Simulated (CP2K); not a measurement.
# NEXAFS of trifluorosilane from linear-response TDDFT, part 2 of 3

Wanted: line positions and strengths at the Si L₂,₃ and F K edges of trifluorosilane.

CP2K 2026.2; core excitations of trifluorosilane by linear-response TDDFT with core-valence separation.

So far. Step 2 (Relaxing the start structure): The optimisation converged. Bond lengths (Å): F1–Si2 1.583, Si2–F3 1.581, Si2–F4 1.583, Si–H 1.467. Step 4 (GW2X correction, Si L₂,₃ edge): The lowest line over the strength cut lies at 107.07 eV, against 103.25 eV (PBEh(45%), aug-pc-2).

**5. F K edge, PBEh(45%), aug-pc-2**

Level of this step: core excitations by linear-response TDDFT with core-valence separation, all-electron GAPW, PBEh(45%) (CP2K).

One atom of each bonding pattern is excited: F1 (bonded to Si), counted 3 times.

File run.inp:

```
&GLOBAL
  PROJECT mol
  RUN_TYPE ENERGY
  PRINT_LEVEL LOW
  PREFERRED_DIAG_LIBRARY SCALAPACK
&END GLOBAL
&FORCE_EVAL
  &DFT
    BASIS_SET_FILE_NAME EMSL_BASIS_SETS
    POTENTIAL_FILE_NAME POTENTIAL
    AUTO_BASIS RI_XAS MEDIUM
    CHARGE 0
    &MGRID
      CUTOFF 300
      REL_CUTOFF 50
      NGRIDS 5
    &END MGRID
    &QS
      METHOD GAPW
    &END QS
    &POISSON
      PERIODIC NONE
      PSOLVER WAVELET
    &END POISSON
    &SCF
      SCF_GUESS ATOMIC
      EPS_SCF 1.0E-07
      MAX_SCF 60
    &END SCF
    &XC
      &XC_FUNCTIONAL
        &HYB_GGA_XC_PBEH
          _BETA 0.45
        &END HYB_GGA_XC_PBEH
      &END XC_FUNCTIONAL
      &HF
        FRACTION 0.45
        &MEMORY
          MAX_MEMORY 3600
        &END MEMORY
      &END HF
    &END XC
    &XAS_TDP
      &DONOR_STATES
        DEFINE_EXCITED BY_INDEX
        ATOM_LIST 1
        STATE_TYPES 1s
        N_SEARCH 8
        LOCALIZE
      &END DONOR_STATES
      TAMM_DANCOFF T
      N_EXCITED 30
      GRID F 150 200
      &KERNEL
        RI_REGION 3
        &XC_FUNCTIONAL
          &HYB_GGA_XC_PBEH
            _BETA 0.45
          &END HYB_GGA_XC_PBEH
        &END XC_FUNCTIONAL
        &EXACT_EXCHANGE
          FRACTION 0.45
        &END EXACT_EXCHANGE
      &END KERNEL
    &END XAS_TDP
    &LOCALIZE
    &END LOCALIZE
  &END DFT
  &SUBSYS
    &CELL
      ABC 11 11 11
      PERIODIC NONE
    &END CELL
    &TOPOLOGY
      &CENTER_COORDINATES
      &END CENTER_COORDINATES
    &END TOPOLOGY
    &COORD
      F    -0.689438    1.346856   -0.421942
      Si    0.008347    0.002844    0.039215
      F    -0.938214   -1.196507   -0.366688
      F     1.376701   -0.174596   -0.737476
      H     0.242604    0.021402    1.486892
    &END COORD
    &KIND F
      BASIS_SET aug-pc-2
      POTENTIAL ALL
    &END KIND
    &KIND Si
      BASIS_SET aug-pc-2
      POTENTIAL ALL
    &END KIND
    &KIND H
      BASIS_SET aug-pc-2
      POTENTIAL ALL
    &END KIND
  &END SUBSYS
&END FORCE_EVAL
```

Command:

```
OMP_NUM_THREADS=2 cp2k.psmp -i run.inp -o run.out
```

Numbers of over 12 decimals in the logs are rounded to 6 here.

What it wrote:

```text
 [... SCF ...]
 Total energy:                                              -589.602283
 [...]
  # Start of calculations for donor state of type 1s for atom   1 of kind F
    The following localized MO(s) have been associated with the donor state(s)
    based on the overlap with the components of a minimal STO basis:
                                             Spin   MO index     overlap(sum)
                                                1          3          0.99968
    The next best overlap for spin 1 is 0.00000 for MO with index    1
    Mulliken population analysis retricted to the associated MO(s) yields:
                                                  Spin  MO index     charge
                                                     1         3      1.000
    Calculations done:
    First singlet XAS excitation energy (eV):                682.972874
  !===========================================================================!
  !     End of TDDFPT driven X-rays absorption spectroscopy calculations      !
  !===========================================================================!
 ENERGY| Total FORCE_EVAL ( QS ) energy [hartree]           -589.602283
```

It took 61 s on 2 threads of Arm Neoverse V1, shared host; peak memory 2.5 GiB.

211 basis functions. The leading line of an atom is its first one with 35 % of the strongest within 2.5 eV of its lowest line over the strength cut. The first lines with a strength over 0.0015, states within 0.01 eV together:

```
                      atom  energy (eV)  states  strength, one atom
F1 (bonded to Si), 3 alike       682.97       1              0.0083
                                 683.53       1              0.0105
                                 683.95       1              0.0098
                                 684.41       1              0.0061
                                 685.13       1              0.0038
                                 686.03       1              0.0067
                                 686.43       1              0.0026
```

On this uncorrected scale the thresholds (GW2X ionisation energy less its shift, from the run below) lie at F1 685.7 eV; lines above them are discretised continuum.

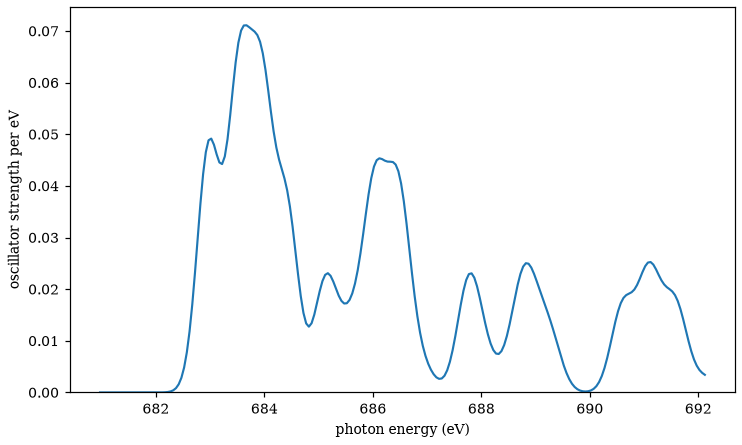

The F K spectrum of all atoms, Gaussian full width 0.5 eV.

**6. GW2X correction, F K edge**

Changed: GW2X switched on. The orbitals of the earlier run with this functional and basis are copied in, so most of the SCF is skipped.

Changes to run.inp since step 5:

```diff
@@ -25,3 +25,3 @@
     &SCF
-      SCF_GUESS ATOMIC
+      SCF_GUESS RESTART
       EPS_SCF 1.0E-07
@@ -64,2 +64,4 @@
       &END KERNEL
+      &GW2X
+      &END GW2X
     &END XAS_TDP
```

What it wrote:

```text
 [... SCF ...]
 Total energy:                                              -589.602283
 [...]
  # Start of calculations for donor state of type 1s for atom   1 of kind F
    The following localized MO(s) have been associated with the donor state(s)
    based on the overlap with the components of a minimal STO basis:
                                             Spin   MO index     overlap(sum)
                                                1          3          0.99968
[...]
4                        0.000026
      Final GW2X shift for this donor MO (eV):   5.525659
    Calculations done:
    First singlet XAS excitation energy (eV):                688.498533
    Ionization potentials for XPS (GW2X):                    691.268411
  !===========================================================================!
  !     End of TDDFPT driven X-rays absorption spectroscopy calculations      !
  !===========================================================================!
 ENERGY| Total FORCE_EVAL ( QS ) energy [hartree]           -588.182369
```

Wall time 34 s (2 threads); peak memory 2.7 GiB; 60 s of CPU time.

The closing ENERGY line (-588.182 Ha) differs from the SCF total energy (-589.602 Ha); it is printed after the GW2X step and isn't used here.

Against PBEh(45%) in aug-pc-2, the leading line moves by +5.53 eV, to 688.50 eV.

```
atom  GW2X shift (eV)  core ionisation energy (eV)  leading line (eV)  term value (eV)
  F1             5.53                       691.27             688.50             2.77
```

**7. Another functional, Si L₂,₃ edge**

Changed: functional from PBEh(45%) to PBE0.

File run.inp:

```
&GLOBAL
  PROJECT mol
  RUN_TYPE ENERGY
  PRINT_LEVEL LOW
  PREFERRED_DIAG_LIBRARY SCALAPACK
&END GLOBAL
&FORCE_EVAL
  &DFT
    BASIS_SET_FILE_NAME EMSL_BASIS_SETS
    POTENTIAL_FILE_NAME POTENTIAL
    AUTO_BASIS RI_XAS MEDIUM
    CHARGE 0
    &MGRID
      CUTOFF 300
      REL_CUTOFF 50
      NGRIDS 5
    &END MGRID
    &QS
      METHOD GAPW
    &END QS
    &POISSON
      PERIODIC NONE
      PSOLVER WAVELET
    &END POISSON
    &SCF
      SCF_GUESS ATOMIC
      EPS_SCF 1.0E-07
      MAX_SCF 60
    &END SCF
    &RELATIVISTIC
      METHOD ZORA
      ZORA_TYPE MP
      TRANSFORMATION ATOM
    &END RELATIVISTIC
    &XC
      &XC_FUNCTIONAL
        &HYB_GGA_XC_PBEH
        &END HYB_GGA_XC_PBEH
      &END XC_FUNCTIONAL
      &HF
        FRACTION 0.25
        &MEMORY
          MAX_MEMORY 3600
        &END MEMORY
      &END HF
    &END XC
    &XAS_TDP
      &DONOR_STATES
        DEFINE_EXCITED BY_INDEX
        ATOM_LIST 2
        STATE_TYPES 2p
        N_SEARCH 8
        LOCALIZE
      &END DONOR_STATES
      TAMM_DANCOFF T
      N_EXCITED 16
      EXCITATIONS RCS_SINGLET
      EXCITATIONS RCS_TRIPLET
      SOC
      GRID Si 150 200
      &KERNEL
        RI_REGION 3
        &XC_FUNCTIONAL
          &HYB_GGA_XC_PBEH
          &END HYB_GGA_XC_PBEH
        &END XC_FUNCTIONAL
        &EXACT_EXCHANGE
          FRACTION 0.25
        &END EXACT_EXCHANGE
      &END KERNEL
    &END XAS_TDP
    &LOCALIZE
    &END LOCALIZE
  &END DFT
  &SUBSYS
    &CELL
      ABC 11 11 11
      PERIODIC NONE
    &END CELL
    &TOPOLOGY
      &CENTER_COORDINATES
      &END CENTER_COORDINATES
    &END TOPOLOGY
    &COORD
      F    -0.689438    1.346856   -0.421942
      Si    0.008347    0.002844    0.039215
      F    -0.938214   -1.196507   -0.366688
      F     1.376701   -0.174596   -0.737476
      H     0.242604    0.021402    1.486892
    &END COORD
    &KIND F
      BASIS_SET aug-pc-2
      POTENTIAL ALL
    &END KIND
    &KIND Si
      BASIS_SET aug-pc-2
      POTENTIAL ALL
    &END KIND
    &KIND H
      BASIS_SET aug-pc-2
      POTENTIAL ALL
    &END KIND
  &END SUBSYS
&END FORCE_EVAL
```

What it wrote:

```text
 [... SCF ...]
 Total energy:                                              -590.796245
 [...]
  # Start of calculations for donor state of type 2p for atom   2 of kind Si
    The following localized MO(s) have been associated with the donor state(s)
    based on the overlap with the components of a minimal STO basis:
                                             Spin   MO index     overlap(sum)
                                                1          6          1.49983
[...]
1         8      1.001
    Calculations done:
    First singlet XAS excitation energy (eV):                100.608077
    First triplet XAS excitation energy (eV):                100.402276
    First SOC XAS excitation energy (eV):                    100.244940
  !===========================================================================!
  !     End of TDDFPT driven X-rays absorption spectroscopy calculations      !
  !===========================================================================!
 ENERGY| Total FORCE_EVAL ( QS ) energy [hartree]           -590.796245
```

The job ended after 65 s (2 threads; peak memory 2.5 GiB).

The lowest line over the strength cut lies at 100.37 eV, against 103.25 eV (PBEh(45%), aug-pc-2).

**8. Another functional, F K edge**

Changed: functional from PBEh(45%) to BHandHLYP.

Changes to run.inp since step 5:

```diff
@@ -31,8 +31,7 @@
       &XC_FUNCTIONAL
-        &HYB_GGA_XC_PBEH
-          _BETA 0.45
-        &END HYB_GGA_XC_PBEH
+        &HYB_GGA_XC_BHANDHLYP
+        &END HYB_GGA_XC_BHANDHLYP
       &END XC_FUNCTIONAL
       &HF
-        FRACTION 0.45
+        FRACTION 0.5
         &MEMORY
@@ -56,8 +55,7 @@
         &XC_FUNCTIONAL
-          &HYB_GGA_XC_PBEH
-            _BETA 0.45
-          &END HYB_GGA_XC_PBEH
+          &HYB_GGA_XC_BHANDHLYP
+          &END HYB_GGA_XC_BHANDHLYP
         &END XC_FUNCTIONAL
         &EXACT_EXCHANGE
-          FRACTION 0.45
+          FRACTION 0.5
         &END EXACT_EXCHANGE
```

What it wrote:

```text
 [... SCF ...]
 Total energy:                                              -589.885709
 [...]
  # Start of calculations for donor state of type 1s for atom   1 of kind F
    The following localized MO(s) have been associated with the donor state(s)
    based on the overlap with the components of a minimal STO basis:
                                             Spin   MO index     overlap(sum)
                                                1          3          0.99969
    The next best overlap for spin 1 is 0.00000 for MO with index    1
    Mulliken population analysis retricted to the associated MO(s) yields:
                                                  Spin  MO index     charge
                                                     1         3      1.000
    Calculations done:
    First singlet XAS excitation energy (eV):                685.954995
  !===========================================================================!
  !     End of TDDFPT driven X-rays absorption spectroscopy calculations      !
  !===========================================================================!
 ENERGY| Total FORCE_EVAL ( QS ) energy [hartree]           -589.885709
```

Run time: 58 s. Hardware: 2 threads; peak memory 2.5 GiB; 1.8 min of CPU time.

Against PBEh(45%) in aug-pc-2, the leading line moves by +2.99 eV, to 685.96 eV; the strength of F1's goes from 0.0083 to 0.0078. The next line of F1 over the strength cut lies 0.64 eV higher, against 0.56.

**9. Another basis, Si L₂,₃ edge**

Changed: basis from aug-pc-2 to aug-pc-1.

File run.inp:

```
&GLOBAL
  PROJECT mol
  RUN_TYPE ENERGY
  PRINT_LEVEL LOW
  PREFERRED_DIAG_LIBRARY SCALAPACK
&END GLOBAL
&FORCE_EVAL
  &DFT
    BASIS_SET_FILE_NAME EMSL_BASIS_SETS
    POTENTIAL_FILE_NAME POTENTIAL
    AUTO_BASIS RI_XAS MEDIUM
    CHARGE 0
    &MGRID
      CUTOFF 300
      REL_CUTOFF 50
      NGRIDS 5
    &END MGRID
    &QS
      METHOD GAPW
    &END QS
    &POISSON
      PERIODIC NONE
      PSOLVER WAVELET
    &END POISSON
    &SCF
      SCF_GUESS ATOMIC
      EPS_SCF 1.0E-07
      MAX_SCF 60
    &END SCF
    &RELATIVISTIC
      METHOD ZORA
      ZORA_TYPE MP
      TRANSFORMATION ATOM
    &END RELATIVISTIC
    &XC
      &XC_FUNCTIONAL
        &HYB_GGA_XC_PBEH
          _BETA 0.45
        &END HYB_GGA_XC_PBEH
      &END XC_FUNCTIONAL
      &HF
        FRACTION 0.45
        &MEMORY
          MAX_MEMORY 3600
        &END MEMORY
      &END HF
    &END XC
    &XAS_TDP
      &DONOR_STATES
        DEFINE_EXCITED BY_INDEX
        ATOM_LIST 2
        STATE_TYPES 2p
        N_SEARCH 8
        LOCALIZE
      &END DONOR_STATES
      TAMM_DANCOFF T
      N_EXCITED 16
      EXCITATIONS RCS_SINGLET
      EXCITATIONS RCS_TRIPLET
      SOC
      GRID Si 150 200
      &KERNEL
        RI_REGION 3
        &XC_FUNCTIONAL
          &HYB_GGA_XC_PBEH
            _BETA 0.45
          &END HYB_GGA_XC_PBEH
        &END XC_FUNCTIONAL
        &EXACT_EXCHANGE
          FRACTION 0.45
        &END EXACT_EXCHANGE
      &END KERNEL
    &END XAS_TDP
    &LOCALIZE
    &END LOCALIZE
  &END DFT
  &SUBSYS
    &CELL
      ABC 11 11 11
      PERIODIC NONE
    &END CELL
    &TOPOLOGY
      &CENTER_COORDINATES
      &END CENTER_COORDINATES
    &END TOPOLOGY
    &COORD
      F    -0.689438    1.346856   -0.421942
      Si    0.008347    0.002844    0.039215
      F    -0.938214   -1.196507   -0.366688
      F     1.376701   -0.174596   -0.737476
      H     0.242604    0.021402    1.486892
    &END COORD
    &KIND F
      BASIS_SET aug-pc-1
      POTENTIAL ALL
    &END KIND
    &KIND Si
      BASIS_SET aug-pc-1
      POTENTIAL ALL
    &END KIND
    &KIND H
      BASIS_SET aug-pc-1
      POTENTIAL ALL
    &END KIND
  &END SUBSYS
&END FORCE_EVAL
```

What it wrote:

```text
 [... SCF ...]
 Total energy:                                              -590.596361
 [...]
  # Start of calculations for donor state of type 2p for atom   2 of kind Si
    The following localized MO(s) have been associated with the donor state(s)
    based on the overlap with the components of a minimal STO basis:
                                             Spin   MO index     overlap(sum)
                                                1          6          1.49278
[...]
1         8      0.999
    Calculations done:
    First singlet XAS excitation energy (eV):                104.482503
    First triplet XAS excitation energy (eV):                104.161951
    First SOC XAS excitation energy (eV):                    104.029660
  !===========================================================================!
  !     End of TDDFPT driven X-rays absorption spectroscopy calculations      !
  !===========================================================================!
 ENERGY| Total FORCE_EVAL ( QS ) energy [hartree]           -590.596361
```

Run time: 26 s. Hardware: 2 threads; peak memory 1.2 GiB; 45 s of CPU time.

The lowest line over the strength cut lies at 104.23 eV, against 103.25 eV (PBEh(45%), aug-pc-2).

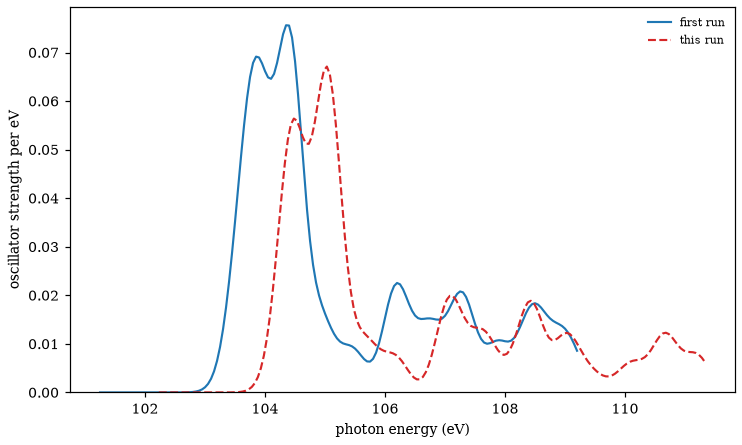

This run beside the first.

**10. Another basis, F K edge**

Changed: basis from aug-pc-2 to pc-2.

Changes to run.inp since step 5:

```diff
@@ -85,3 +85,3 @@
     &KIND F
-      BASIS_SET aug-pc-2
+      BASIS_SET pc-2
       POTENTIAL ALL
@@ -89,3 +89,3 @@
     &KIND Si
-      BASIS_SET aug-pc-2
+      BASIS_SET pc-2
       POTENTIAL ALL
@@ -93,3 +93,3 @@
     &KIND H
-      BASIS_SET aug-pc-2
+      BASIS_SET pc-2
       POTENTIAL ALL
```

What it wrote:

```text
 [... SCF ...]
 Total energy:                                              -589.599346
 [...]
  # Start of calculations for donor state of type 1s for atom   1 of kind F
    The following localized MO(s) have been associated with the donor state(s)
    based on the overlap with the components of a minimal STO basis:
                                             Spin   MO index     overlap(sum)
                                                1          3          0.99950
    The next best overlap for spin 1 is 0.00000 for MO with index    1
    Mulliken population analysis retricted to the associated MO(s) yields:
                                                  Spin  MO index     charge
                                                     1         3      1.000
    Calculations done:
    First singlet XAS excitation energy (eV):                683.172820
  !===========================================================================!
  !     End of TDDFPT driven X-rays absorption spectroscopy calculations      !
  !===========================================================================!
 ENERGY| Total FORCE_EVAL ( QS ) energy [hartree]           -589.599346
```

Elapsed: 29 s, on 2 threads; peak memory 1.3 GiB; 50 s of CPU time.

Against PBEh(45%) in aug-pc-2, the leading line moves by +0.20 eV, to 683.17 eV; the strength of F1's goes from 0.0083 to 0.0117. The next line of F1 over the strength cut lies 0.70 eV higher, against 0.56.

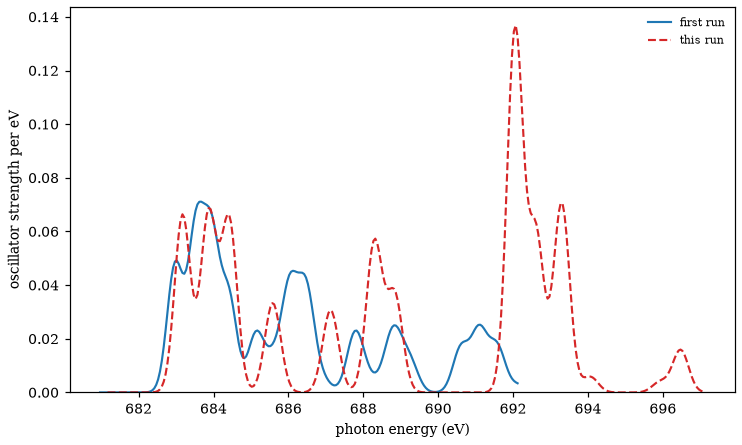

This run beside the first.

(Continued in part 3 of 3.)

[Banner, clock and machine lines of the logs are left out without a mark of their own.]

[Logs are printed without paths, hosts, clocks, repeated set-up lines and the standing remarks that a program may print on its own settings, such as how far it seeks lower states.]

[Hosts, paths, dates, database ids (printed as entryN), source tags and the programs' standing remarks are cut or masked in the printed files.]
